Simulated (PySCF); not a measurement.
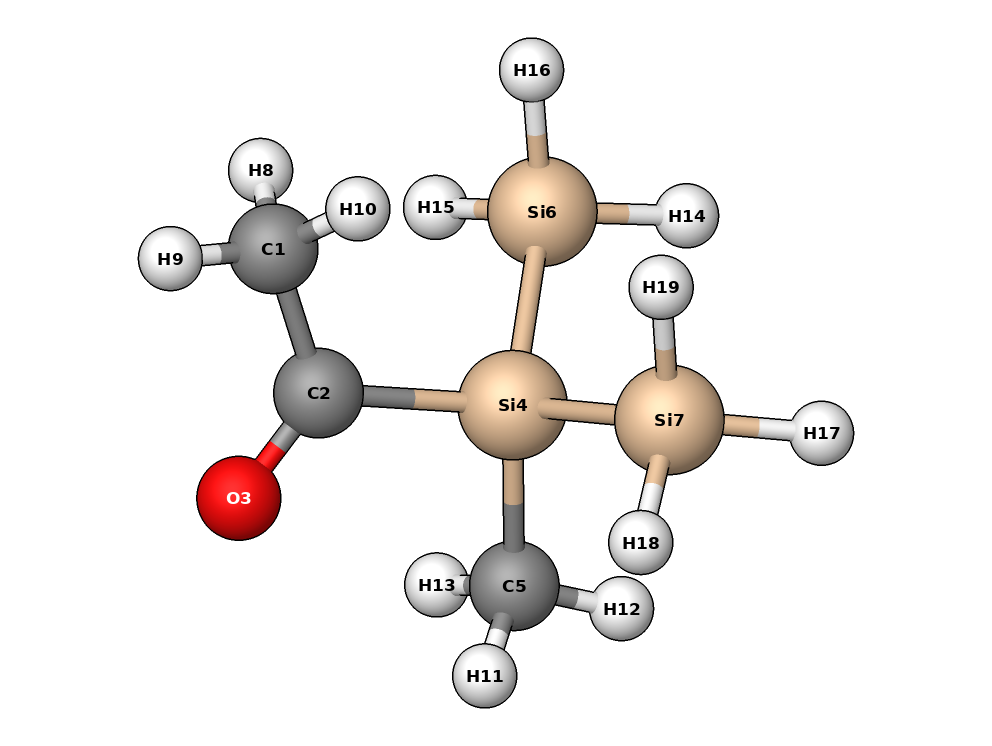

Every bond is drawn as one stick. The geometry was computed by an optimisation with GFN2-xTB. No frequency run is at hand to confirm it as a minimum. Computed with PBE0/pcSseg-1 (PySCF 2.14.0).

> Which bond between heavy atoms has the lowest Mayer bond order?

C2–Si4, 0.79, at 1.937 Å.

List the Mayer bond orders of C1–C2, C2–O3, C2–Si4, Si4–C5, Si4–Si6, Si4–Si7 (bonds between heavy atoms, one of each equivalent set).

| bond | Mayer order | length (Å) |
| --- | --- | --- |
| C1–C2 | 0.98 | 1.509 |
| C2–O3 | 1.95 | 1.210 |
| C2–Si4 | 0.79 | 1.937 |
| Si4–C5 | 0.98 | 1.911 |
| Si4–Si6 | 0.90 | 2.336 |
| Si4–Si7 | 0.90 | 2.337 |

The geometry is semi-empirical. Around Si such bond lengths and angles can be off by a tenth of an ångström or more and by several degrees, and values that hang on the shape move with them.

Timing: the PBE0/pcSseg-1 NMR shielding run behind this (19 atoms in its input) needed 44 s of wall time on one thread of Arm Neoverse V1, with a peak memory of 0.89 GiB. The host was shared, so the time is rough.
